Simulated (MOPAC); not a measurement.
# GeH2F2 (difluorogermane) at PM6-DH+

What is the adiabatic ionisation energy of GeH2F2 (difluorogermane) at PM6-DH+? 

The results are computed with MOPAC 23.2.5.

2 further runs of the same task are left out: 2 set aside as unsound or not needed.

### Step 1. The system as given

GeH2F2: 5 atoms, total charge 0, spin state singlet. As SMILES, `[F][GeH2][F]`. All atoms were displaced at random from a relaxed shape. The run starts from this shape.

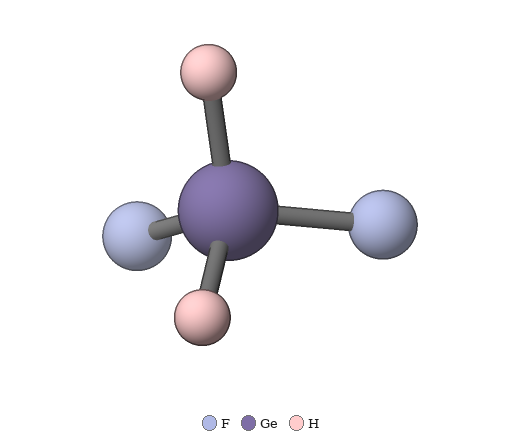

Viewed from a chosen angle; fluorine light blue, germanium purple, hydrogen pink.

### Step 2. A structure relaxation at PM6-DH+

The input, run.mop:

```
BONDS MULLIK CYCLES=300 DISP GNORM=0.02 PM6-DH+ AUX(PRECISION=6) THREADS=1
F2GeH2 optimise

F -0.587280 1 0.227915 1 1.523130 1
Ge 0.084675 1 -0.075361 1 -0.020517 1
F -0.987609 1 0.685720 1 -1.132865 1
H 0.046675 1 -1.587398 1 -0.280709 1
H 1.439145 1 0.648032 1 -0.111977 1
```

Run with:

```bash
$ mopac run.mop
```

run.out:

```text
MOPAC v23.2.5
PM6-DH+ CALCULATION RESULTS
[...]
 *  GNORM      - EXIT WHEN GRADIENT NORM DROPS BELOW 0.020
[...]
           Empirical Formula: H2 F2 Ge  =     5 atoms
      MOLECULAR POINT GROUP   :   C2v
[...]
          *                 WARNING                   *
          *                                           *
[...]
          *              END OF WARNING               *
          *                                           *
[...]
 CYCLE:     1 TIME:   0.008 TIME LEFT:  2.00D  GRAD.:    62.091 HEAT: -127.0117
[...]
 CYCLE:    21 TIME:   0.000 TIME LEFT:  2.00D  GRAD.:     0.017 HEAT: -129.0891
[...]
     SCF FIELD WAS ACHIEVED
[...]
                              SUM =       -129.08914 KCAL/MOL = FINAL HEAT OF FORMATION
          TOTAL ENERGY            =      -1051.11509 EV
          ELECTRONIC ENERGY       =      -1850.83201 EV
          CORE-CORE REPULSION     =        799.71692 EV
          COSMO AREA              =         92.25 SQUARE ANGSTROMS
          COSMO VOLUME            =         78.02 CUBIC ANGSTROMS
          GRADIENT NORM           =          0.01730          =       0.00774 PER ATOM
          IONIZATION POTENTIAL    =         12.187282 EV
          HOMO LUMO ENERGIES (EV) =        -12.187  0.558
          NO. OF FILLED LEVELS    =         10
          MOLECULAR WEIGHT        =        112.6026         POINT GROUP:  C2v
[...]
                             CARTESIAN COORDINATES
   1    F       -0.597873637     0.232865128     1.539758381
   2   Ge        0.114056840    -0.091208114    -0.031634372
   3    F       -1.000175835     0.692288320    -1.138728540
   4    H       -0.039009768    -1.557385868    -0.260059472
   5    H        1.376033676     0.702498234    -0.085015353
           Empirical Formula: H2 F2 Ge  =     5 atoms
      MOLECULAR POINT GROUP   :   C2v
[...]
              NET ATOMIC CHARGES AND DIPOLE CONTRIBUTIONS
  ATOM NO.   TYPE          CHARGE      No. of ELECS.   s-Pop       p-Pop
    1          F          -0.481842        7.4818     1.96428     5.51756
    2         Ge           0.970035        3.0300     1.17137     1.85859
    3          F          -0.481830        7.4818     1.96428     5.51755
    4          H          -0.003182        1.0032     1.00318
    5          H          -0.003180        1.0032     1.00318
 DIPOLE           X         Y         Z       TOTAL
 POINT-CHG.     4.209    -2.553    -1.070     5.038
 HYBRID        -0.579     0.351     0.147     0.692
 SUM            3.631    -2.202    -0.923     4.346
[...]
 * JOB ENDED NORMALLY *
[...]
```

It took 0.08 s on 1 thread of Intel Xeon 6975P-C (Granite Rapids), shared host.

The path in brief:

```tsv
step	energy from the first frame kept (eV)	largest force (eV/Å)
0	0.0000	2.1620
1	-0.0579	0.7414
2	-0.0701	0.5276
3	-0.0782	0.2590
4	-0.0811	0.1796
5	-0.0853	0.1185
6	-0.0869	0.1005
7	-0.0882	0.0699
8	-0.0891	0.0545
9	-0.0899	0.0308
10	-0.0900	0.0142
11	-0.0901	0.0084
12	-0.0901	0.0066
13	-0.0901	0.0030
14	-0.0901	0.0023
15	-0.0901	0.0019
16	-0.0901	0.0014
17	-0.0901	0.0009
18	-0.0901	0.0008
19	-0.0901	0.0006
20	-0.0901	0.0006
```

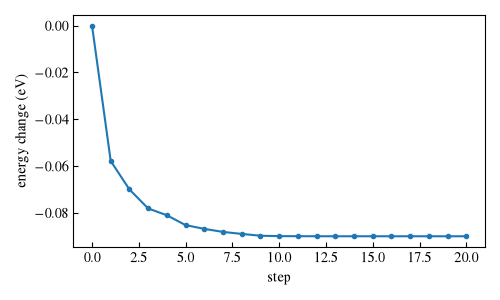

Energy along the run.

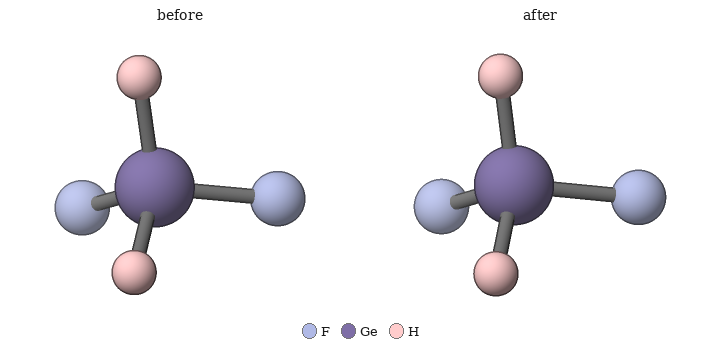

Before and after, at one scale.

After the run. Bond lengths: F1–Ge2 1.755 Å, Ge2–F3 1.755 Å, Ge2–H4 1.492 Å, Ge2–H5 1.492 Å. Angles: F1–Ge2–F3 103.0°, F1–Ge2–H4 106.1°, F1–Ge2–H5 106.1°, F3–Ge2–H4 106.1°, F3–Ge2–H5 106.1°, H4–Ge2–H5 127.2°.

### Step 3. The doublet cation: a structure relaxation at PM6-DH+

The input, mol.mop:

```
PM6-DH+ DISP GNORM=0.05 CHARGE=1 DOUBLET CYCLES=300 AUX(PRECISION=9) THREADS=1
F2GeH2

F -0.597874 1 0.232865 1 1.539758 1
Ge 0.114057 1 -0.091208 1 -0.031634 1
F -1.000176 1 0.692288 1 -1.138729 1
H -0.039010 1 -1.557386 1 -0.260059 1
H 1.376034 1 0.702498 1 -0.085015 1
```

Run with:

```bash
$ mopac mol.mop
```

mol.out:

```text
MOPAC v23.2.5
PM6-DH+ CALCULATION RESULTS
[...]
 *  GNORM      - EXIT WHEN GRADIENT NORM DROPS BELOW 0.050
[...]
           Empirical Formula: H2 F2 Ge  =     5 atoms
      MOLECULAR POINT GROUP   :   C2v
[...]
          *                 WARNING                   *
          *                                           *
[...]
          *              END OF WARNING               *
          *                                           *
[...]
 CYCLE:     1 TIME:   0.004 TIME LEFT:  2.00D  GRAD.:   117.123 HEAT:  146.9166
[...]
 CYCLE:    32 TIME:   0.004 TIME LEFT:  2.00D  GRAD.:     0.018 HEAT:  120.8123
[...]
     SCF FIELD WAS ACHIEVED
[...]
                              SUM =        120.81232 KCAL/MOL = FINAL HEAT OF FORMATION
          TOTAL ENERGY            =      -1040.27731 EV
          ELECTRONIC ENERGY       =      -1836.24749 EV
          CORE-CORE REPULSION     =        795.97019 EV
          COSMO AREA              =         95.21 SQUARE ANGSTROMS
          COSMO VOLUME            =         80.70 CUBIC ANGSTROMS
          GRADIENT NORM           =          0.01830          =       0.00819 PER ATOM
          IONIZATION POTENTIAL    =         17.406262 EV
          ALPHA SOMO LUMO (EV)    =        -17.406 -6.614
          BETA  SOMO LUMO (EV)    =        -19.272 -7.536
          NO. OF ALPHA ELECTRONS  =         10
          NO. OF BETA  ELECTRONS  =          9
          MOLECULAR WEIGHT        =        112.6026         POINT GROUP:  Cs
[...]
                             CARTESIAN COORDINATES
   1    F       -0.621386968     0.049042704     1.494835044
   2   Ge        0.139555253     0.204856692     0.015955673
   3    F       -1.018130782     0.523418348    -1.145294593
   4    H       -0.272065110    -2.050718592    -0.327682116
   5    H        1.572734032     0.214518753    -0.197719957
           Empirical Formula: H2 F2 Ge  =     5 atoms
      MOLECULAR POINT GROUP   :   Cs
[...]
              NET ATOMIC CHARGES AND DIPOLE CONTRIBUTIONS
  ATOM NO.   TYPE          CHARGE      No. of ELECS.   s-Pop       p-Pop
    1          F          -0.401911        7.4019     1.95921     5.44270
    2         Ge           1.677668        2.3223     1.13689     1.18544
    3          F          -0.401913        7.4019     1.95920     5.44271
    4          H           0.084742        0.9153     0.91526
    5          H           0.041414        0.9586     0.95859
 DIPOLE           X         Y         Z       TOTAL
 POINT-CHG.     5.332    -1.266    -1.029     5.576
 HYBRID        -0.726     0.025     0.114     0.735
 SUM            4.606    -1.240    -0.915     4.857
[...]
                    (S**2)  =    0.750470
[...]
 * JOB ENDED NORMALLY *
[...]
```

Wall time 0.1 s (1 thread of Intel Xeon 6975P-C (Granite Rapids), shared host).

Steps, from the record of the run:

```tsv
step	energy from the first frame kept (eV)	largest force (eV/Å)
0	0.0000	4.0862
2	-0.2797	3.3169
4	-0.6766	2.3083
6	-1.0575	0.6717
8	-1.1082	0.2134
10	-1.1213	0.2738
12	-1.1276	0.0539
14	-1.1280	0.0301
16	-1.1290	0.0468
18	-1.1301	0.0509
20	-1.1311	0.0151
22	-1.1313	0.0414
24	-1.1319	0.0071
26	-1.1320	0.0060
28	-1.1320	0.0102
30	-1.1320	0.0019
31	-1.1320	0.0005
```

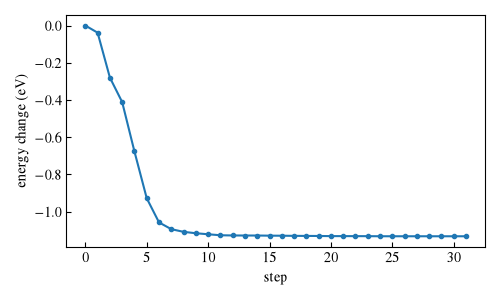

Energy along the run.

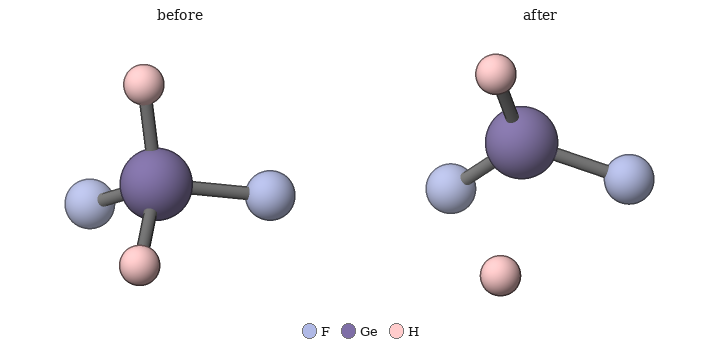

Before and after, at one scale.

After the run. Bond lengths: F1–Ge2 1.670 Å, Ge2–F3 1.670 Å, Ge2–H5 1.449 Å. Angles: F1–Ge2–F3 108.5°, F1–Ge2–H5 125.6°, F3–Ge2–H5 125.6°. A long bond or contact: Ge2–H4 2.318 Å.

### Step 4. What came out

Level: PM6-DH+.

```
                                                               quantity            value
                                run 1, PM6-DH+: total energy at the end     -38.62777 Eh
                                          run 1, PM6-DH+: dipole moment           4.35 D
                                            run 1, PM6-DH+: HOMO energy        -12.19 eV
                                            run 1, PM6-DH+: LUMO energy          0.56 eV
                                          run 1, PM6-DH+: HOMO–LUMO gap         12.74 eV
                                      run 1, PM6-DH+: dispersion energy     -0.24 kJ/mol
                                      run 1, PM6-DH+: heat of formation  -129.1 kcal/mol
                                doublet cation: total energy at the end     -38.22949 Eh
                             doublet cation: HOMO energy (over α and β)        -17.41 eV
                             doublet cation: LUMO energy (over α and β)         -7.54 eV
                                      doublet cation: dispersion energy     -0.34 kJ/mol
                                      doublet cation: heat of formation   120.8 kcal/mol
                                                   doublet cation: ⟨S²⟩            0.750
adiabatic ionisation energy (to the doublet cation, no zero-point term)        10.837 eV
```

The adiabatic ionisation energy (to the doublet cation, no zero-point term) is 10.84 eV (250 kcal/mol). The second species lost a bond as it relaxed, so this leads to another structure. The optimisation (run 1, PM6-DH+) took 20 steps and changed the energy by -0.090 eV. Mulliken charges (run 1, PM6-DH+) run from -0.50 on F1 to +1.03 on Ge2. The optimisation (doublet cation) took 31 steps and changed the energy by -1.132 eV. Bonds broke or formed on the way.
